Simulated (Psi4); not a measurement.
**Single-point calculation of BSiH$_{4}$ClO$_{2}$**

The run: single-point calculation of BSiH$_{4}$ClO$_{2}$, SMILES OB(Cl)O[SiH3]. Method and program: PBE0/cc-pVDZ, RKS (Psi4 1.11).

The geometry comes from this level: PBE0-D4/def2-TZVP.

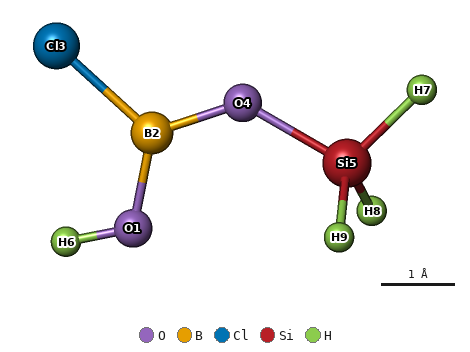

*The structure as given in the input (ball-and-stick view, seen at a tilt; atoms are numbered from 1 in the order of the input).*

Bond lengths as drawn: B–Cl 1.78 Å, B–O 1.34 to 1.36 Å, H–O 0.96 Å, H–Si 1.48 Å and O–Si 1.66 Å.

Input (job.in):
```
memory 1600 MB

molecule mol {
  0 1
  O     -1.488800     0.491100     0.723100
  B     -0.230000     0.993200     0.686000
  Cl     0.150700     2.510600     1.524900
  O      0.744500     0.354700     0.017900
  Si     0.741000    -1.054400    -0.858000
  H     -2.103900     1.027600     1.228100
  H      2.126200    -1.243000    -1.344100
  H     -0.193300    -0.936400    -2.003700
  H      0.342200    -2.189700     0.008800
  units angstrom
  symmetry c1
}

set globals {
  basis cc-pVDZ
  reference rks
  scf_type df
  guess sadno
}

energy('pbe0')
```

Machine: 1 thread of Intel Xeon @ 2.90GHz (Ice Lake), 64 GiB of memory available, shared host.

Run as:
```bash
psi4 job.in job.out -n 1
```

What the program printed:
```
Psi4 1.11 release

   => Loading Basis Set <=

    Name: CC-PVDZ
    Role: ORBITAL
    Keyword: BASIS

         ---------------------------------------------------------
                                   SCF
                              RKS Reference
                        1 Threads,   1525 MiB Core
         ---------------------------------------------------------

  ==> Geometry <==

    Molecular point group: c1
    Full point group: C1

    Geometry (in Angstrom), charge = 0, multiplicity = 1:

       Center              X                  Y                   Z               Mass
    ------------   -----------------  -----------------  -----------------  -----------------
         O           -1.595514831342    -0.230776311989     0.299399309040    15.994914619570
         B           -0.336714831342     0.271323688011     0.262299309040    11.009305360000
         CL           0.043985168658     1.788723688011     1.101199309040    34.968852682000
         O            0.637785168658    -0.367176311989    -0.405800690960    15.994914619570
         SI           0.634285168658    -1.776276311989    -1.281700690960    27.976926534650
         H           -2.210614831342     0.305723688011     0.804399309040     1.007825032230
         H            2.019485168658    -1.964876311989    -1.767800690960     1.007825032230
         H           -0.300014831342    -1.658276311989    -2.427400690960     1.007825032230
         H            0.235485168658    -2.911576311989    -0.414900690960     1.007825032230

  Running in c1 symmetry.

  Rotational constants: A =      0.25538  B =      0.05135  C =      0.04341 [cm^-1]
  Rotational constants: A =   7655.98107  B =   1539.28593  C =   1301.25709 [MHz]
  Nuclear repulsion =  265.838890842442993

  Charge       = 0
  Multiplicity = 1
  Electrons    = 56
  Nalpha       = 28
  Nbeta        = 28

  ==> Algorithm <==

  SCF Algorithm Type is DF.
  DIIS enabled.
  MOM disabled.
  Fractional occupation disabled.
  Guess Type is SADNO.
  Energy threshold   = 1.00e-06
  Density threshold  = 1.00e-06
  Integral threshold = 1.00e-12

  ==> Primary Basis <==

  Basis Set: CC-PVDZ
    Blend: CC-PVDZ
    Number of shells: 46
    Number of basis functions: 98
    Number of Cartesian functions: 103
    Spherical Harmonics?: true
    Max angular momentum: 2

  ==> DFT Potential <==

   => LibXC <=

    Version 7.1.2

   => Composite Functional: PBE0 <=

    PBE0 Hyb-GGA Exchange-Correlation Functional

    Deriv               =              1
    GGA                 =           TRUE
    Meta                =          FALSE

    Exchange Hybrid     =           TRUE
    MP2 Hybrid          =          FALSE

   => Exchange Functionals <=

    0.7500   Perdew, Burke & Ernzerhof

   => Exact (HF) Exchange <=

    0.2500               HF

   => Correlation Functionals <=

    1.0000   Perdew, Burke & Ernzerhof

   => LibXC Density Thresholds  <==

    XC_HYB_GGA_XC_PBEH:  1.00E-15

   => Molecular Quadrature <=

    Radial Scheme          =       TREUTLER
    Pruning Scheme         =           NONE
    Nuclear Scheme         =       TREUTLER

    Blocking Scheme        =         OCTREE
    BS radius alpha        =              1
    Pruning alpha          =              1
    Radial Points          =             75
    Spherical Points       =            302
    Total Points           =         192783
    Total Blocks           =           1493
    Max Points             =            256
    Max Functions          =             98
    Weights Tolerance      =       1.00E-15

   => Loading Basis Set <=

    Name: (CC-PVDZ AUX)
    Role: JKFIT
    Keyword: DF_BASIS_SCF

  ==> Integral Setup <==

  DFHelper Memory: AOs need 0.041 GiB; user supplied 0.681 GiB.
  SCF_SUBTYPE=INCORE selected. In-core MEM_DF algorithm will be used.
  Using in-core AOs.

  ==> MemDFJK: Density-Fitted J/K Matrices <==

    J tasked:                   Yes
    K tasked:                   Yes
    wK tasked:                   No
    Memory [MiB]:               697
    Algorithm:                 Core
    Schwarz Cutoff:           1E-12
    Mask sparsity (%):       1.4369
    Fitting Condition:        1E-10

   => Auxiliary Basis Set <=

  Basis Set: (CC-PVDZ AUX)
    Blend: CC-PVDZ-JKFIT
    Number of shells: 180
    Number of basis functions: 526
    Number of Cartesian functions: 603
    Spherical Harmonics?: true
    Max angular momentum: 3

  Cached 100.0% of DFT collocation blocks in 0.436 [GiB].

  Minimum eigenvalue in the overlap matrix is 9.6319526465E-03.
  Reciprocal condition number of the overlap matrix is 2.2285377485E-03.
    Using symmetric orthogonalization.

  ==> Pre-Iterations <==

   -------------------------------------------------------
    Irrep   Nso     Nmo     Nalpha   Nbeta   Ndocc  Nsocc
   -------------------------------------------------------
     A         98      98      28      28      28       0
   -------------------------------------------------------
    Total      98      98      28      28      28       0
   -------------------------------------------------------

  ==> Iterations <==

                           Total Energy        Delta E     RMS |[F,P]|

   @DF-RKS iter   1:  -925.87715843077774   -9.25877e+02   1.85972e-02 DIIS/ADIIS
   @DF-RKS iter   2:  -926.81718813481177   -9.40030e-01   7.65247e-03 DIIS/ADIIS
   @DF-RKS iter   3:  -926.99901274690205   -1.81825e-01   4.76203e-03 DIIS/ADIIS
   @DF-RKS iter   4:  -927.11273111913124   -1.13718e-01   7.19850e-04 DIIS/ADIIS
   @DF-RKS iter   5:  -927.11446475266951   -1.73363e-03   2.96724e-04 DIIS/ADIIS
   @DF-RKS iter   6:  -927.11476394672968   -2.99194e-04   9.78089e-05 DIIS
   @DF-RKS iter   7:  -927.11480292646911   -3.89797e-05   1.65554e-05 DIIS
   @DF-RKS iter   8:  -927.11480378247234   -8.56003e-07   8.03426e-06 DIIS
   @DF-RKS iter   9:  -927.11480402187556   -2.39403e-07   9.01679e-07 DIIS
  Energy and wave function converged.

  ==> Post-Iterations <==

   Electrons on quadrature grid:
      Ntotal   =   56.0000036566 ; deviation = 3.657e-06

    Orbital Energies [Eh]
    ---------------------

    Doubly Occupied:

       1A   -101.706751     2A    -66.299412     3A    -19.250092
       4A    -19.235746     5A     -9.524144     6A     -7.256322
       7A     -7.250809     8A     -7.249770     9A     -6.885171
      10A     -5.368136    11A     -3.704180    12A     -3.700684
      13A     -3.700643    14A     -1.087780    15A     -1.050668
      16A     -0.850655    17A     -0.623918    18A     -0.587869
      19A     -0.492784    20A     -0.480578    21A     -0.449718
      22A     -0.416034    23A     -0.385921    24A     -0.384417
      25A     -0.343389    26A     -0.342730    27A     -0.331015
      28A     -0.327930

    Virtual:

      29A      0.019059    30A      0.034005    31A      0.065642
      32A      0.086778    33A      0.091597    34A      0.091879
      35A      0.129385    36A      0.229329    37A      0.240679
      38A      0.260384    39A      0.267006    40A      0.284426
      41A      0.291649    42A      0.351368    43A      0.370931
      44A      0.391992    45A      0.406842    46A      0.448059
      47A      0.449782    48A      0.477369    49A      0.501465
      50A      0.557649    51A      0.568487    52A      0.587439
      53A      0.615797    54A      0.651869    55A      0.689276
      56A      0.696761    57A      0.726979    58A      0.798905
      59A      0.841792    60A      0.854570    61A      0.873157
      62A      0.911183    63A      0.918786    64A      0.983904
      65A      0.986104    66A      1.022761    67A      1.054448
      68A      1.089849    69A      1.141741    70A      1.232663
      71A      1.238237    72A      1.282364    73A      1.304704
      74A      1.361067    75A      1.376974    76A      1.454389
      77A      1.455104    78A      1.505403    79A      1.589338
      80A      1.643842    81A      1.709578    82A      1.782519
      83A      1.859771    84A      1.913645    85A      1.977995
      86A      1.987780    87A      2.058079    88A      2.149598
      89A      2.664396    90A      2.741875    91A      2.749169
      92A      2.911787    93A      2.947767    94A      3.007191
      95A      3.100700    96A      3.236149    97A      3.294546
      98A      3.686627

    Final Occupation by Irrep:
              A
    DOCC [    28 ]
    NA   [    28 ]
    NB   [    28 ]

  @DF-RKS Final Energy:  -927.11480402187556

   => Energetics <=

    Nuclear Repulsion Energy =            265.8388908424429928
    One-Electron Energy =               -1808.9351451578995693
    Two-Electron Energy =                 670.1229807034316082
    DFT Exchange-Correlation Energy =     -54.1415304098506596
    Empirical Dispersion Energy =           0.0000000000000000
    VV10 Nonlocal Energy =                  0.0000000000000000
    Total Energy =                       -927.1148040218755568

Computation Completed

Properties will be evaluated at   0.000000,   0.000000,   0.000000 [a0]

Properties computed using the SCF density matrix

 Multipole Moments:

 ------------------------------------------------------------------------------------
     Multipole            Electronic (a.u.)      Nuclear  (a.u.)        Total (a.u.)
 ------------------------------------------------------------------------------------

 L = 1.  Multiply by 2.5417464519 to convert [e a0] to [Debye]
 Dipole X            :         -0.5763406            0.0503979           -0.5259427
 Dipole Y            :          7.4355089           -7.7773067           -0.3417978
 Dipole Z            :          4.7880826           -4.8544016           -0.0663190
 Magnitude           :                                                    0.6307453

 ------------------------------------------------------------------------------------

	total time  =          7 seconds =       0.12 minutes

    Psi4 run time: 0:00:06.71
```

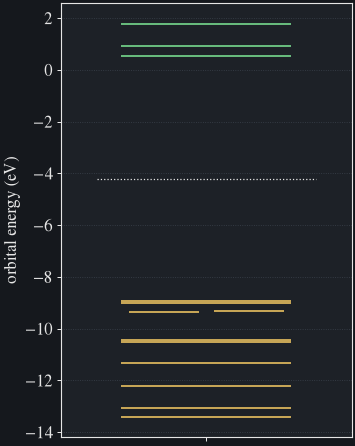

*Orbital energies near the frontier; the dotted line parts filled from empty levels, and levels within 0.02 eV of each other stand side by side.*

Highest filled −8.92 eV, lowest empty 0.52 eV, 9.44 eV apart.

Results in brief:

- outcome: converged
- total energy: −927.114804 hartree
- basis functions: 98
- HOMO: −8.92 eV
- LUMO: 0.52 eV
- dipole moment: 1.60 D
- wall time: 7.8 s
- peak memory: 0.73 GiB
